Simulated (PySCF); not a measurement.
**Run report: BN2H5, NMR shielding calculation**

The run: NMR shielding calculation of BN2H5, SMILES NBN. Method and program: GIAO PBE0/pcSseg-1 NMR shielding, non-relativistic, gas phase (PySCF 2.14.0).

The geometry comes from this level: GFN2-xTB, MD frame at 1000 fs, 200 K. It belongs to a series of runs on one base structure; here: MD frame at 1000 fs, 200 K. Figures and captions count atoms from 1; the log counts them from 0 in places.

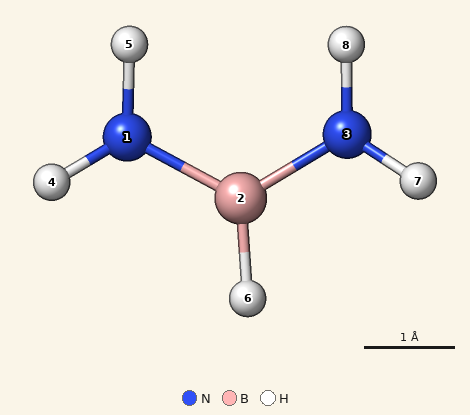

Fig. 1: The input geometry (ball-and-stick view, seen at a tilt; atoms are numbered from 1 in the order of the input). Bond lengths as drawn: B–H 1.12 Å, B–N 1.40 to 1.46 Å and H–N 1.00 to 1.06 Å.

**The input**
```
{"job": {"kind": "nmr", "xc": "PBE0", "basis": "pcSseg-1", "pop": false}, "charge": 0, "multiplicity": 1}
N     -1.800600     0.116300     0.422600
B     -1.285600    -0.663900    -0.698700
N     -0.311000    -0.151800    -1.563300
H     -2.171200    -0.404900     1.203400
H     -1.195300     0.958300     0.656300
H     -1.701700    -1.675000    -0.943400
H      0.115700    -0.794800    -2.206400
H      0.167600     0.711200    -1.354800
```

The first line tells a small driver script what to run in PySCF; the rest is the geometry in Å.

Machine: 1 CPU thread, shared host.

Run as:
```bash
OMP_NUM_THREADS=1 python <driver script> task.json out
```

**Log**
```
coarse grid: 6312 points
cycle   1  E = -137.1907910776  dE =  1.604e-01  |g| = 4.709e-01  |ddm| = 2.238e+00
cycle   2  E = -137.1748190643  dE =  1.597e-02  |g| = 5.662e-01  |ddm| = 7.095e-01
cycle   3  E = -137.2427164319  dE = -6.790e-02  |g| = 4.795e-02  |ddm| = 3.689e-01
cycle   4  E = -137.2432401447  dE = -5.237e-04  |g| = 1.447e-02  |ddm| = 4.478e-02
cycle   5  E = -137.2432880971  dE = -4.795e-05  |g| = 4.000e-03  |ddm| = 1.155e-02
cycle   6  E = -137.2432910468  dE = -2.950e-06  |g| = 1.565e-03  |ddm| = 3.119e-03
final grid: 60056 points
cycle   7  E = -137.2521227999  dE = -1.495e-05  |g| = 8.078e-03  |ddm| = 1.339e-02
cycle   8  E = -137.2521136439  dE =  9.156e-06  |g| = 1.063e-02  |ddm| = 1.070e-02
cycle   9  E = -137.2521363343  dE = -2.269e-05  |g| = 4.805e-04  |ddm| = 5.811e-03
cycle  10  E = -137.2521363927  dE = -5.841e-08  |g| = 1.529e-04  |ddm| = 4.743e-04
cycle  11  E = -137.2521363967  dE = -4.042e-09  |g| = 7.080e-05  |ddm| = 1.161e-04
cycle  12  E = -137.2521363978  dE = -1.075e-09  |g| = 8.873e-06  |ddm| = 4.653e-05
cycle  13  E = -137.2521363978  dE = -1.671e-11  |g| = 7.355e-07  |ddm| = 6.178e-06
```

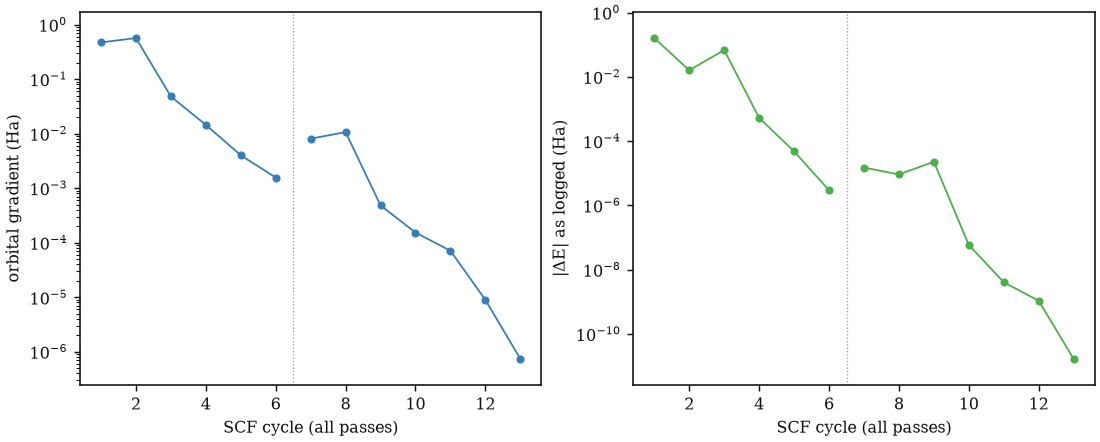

Fig. 2: Convergence of the self-consistent field: orbital gradient and size of the energy change against the SCF cycle. The dotted line marks the change from a coarse to the final integration grid. The first 6 cycles use a coarse grid, the final grid takes over at cycle 7, and the field converges after 13 cycles in all.

```
converged SCF energy = -137.2521363978

GIAO shielding tensors (ppm)
atom      isotropic    diamagn.    paramagn.     s11        s22        s33       span
  0 N      191.408     320.106    -128.698    128.915    199.500    245.809    116.894
  1 B       71.214     195.475    -124.261     35.098     63.089    115.454     80.356
  2 N      188.487     320.239    -131.752    115.130    205.270    245.061    129.931
  3 H       28.859      31.004      -2.145     24.054     25.503     37.019     12.965
  4 H       28.354      31.540      -3.186     23.347     26.902     34.813     11.467
  5 H       28.070      31.477      -3.407     27.067     28.306     28.838      1.771
  6 H       28.616      31.043      -2.427     23.519     25.469     36.861     13.342
  7 H       29.007      33.227      -4.220     24.262     26.660     36.097     11.835
```

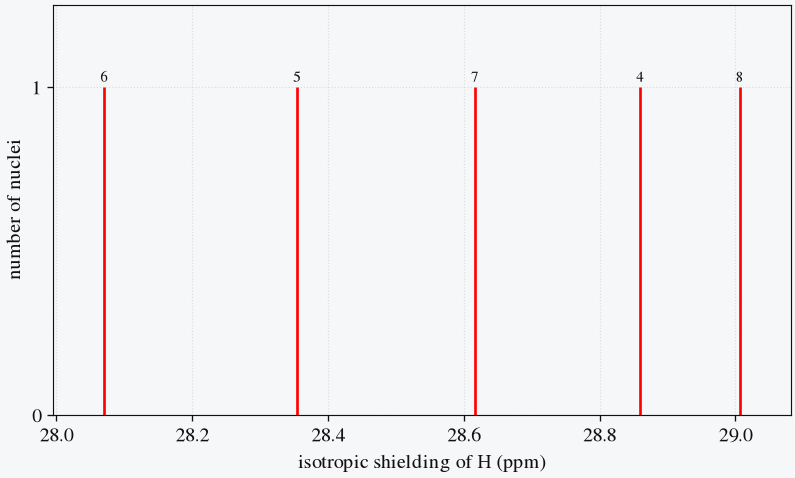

Fig. 3: Isotropic shieldings of the hydrogen nuclei in this fixed geometry, labelled by atom number; shielding grows to the right, so chemical shift grows to the left. The least shielded is H6 (28.1 ppm), the most shielded H8 (29.0 ppm).

**Key numbers**

```csv
quantity,value
outcome,converged
total energy,−137.252136 hartree
HOMO,−6.88 eV
LUMO,1.37 eV
dipole moment,1.91 D
"isotropic shielding, N",188.5 to 191.4 ppm
"isotropic shielding, B",71.2 ppm
"isotropic shielding, H",28.1 to 29.0 ppm
wall time,6.7 s
peak memory,0.43 GiB
```

Hardware: one thread of Intel Xeon at 2.5 GHz. The machine was shared with other jobs.
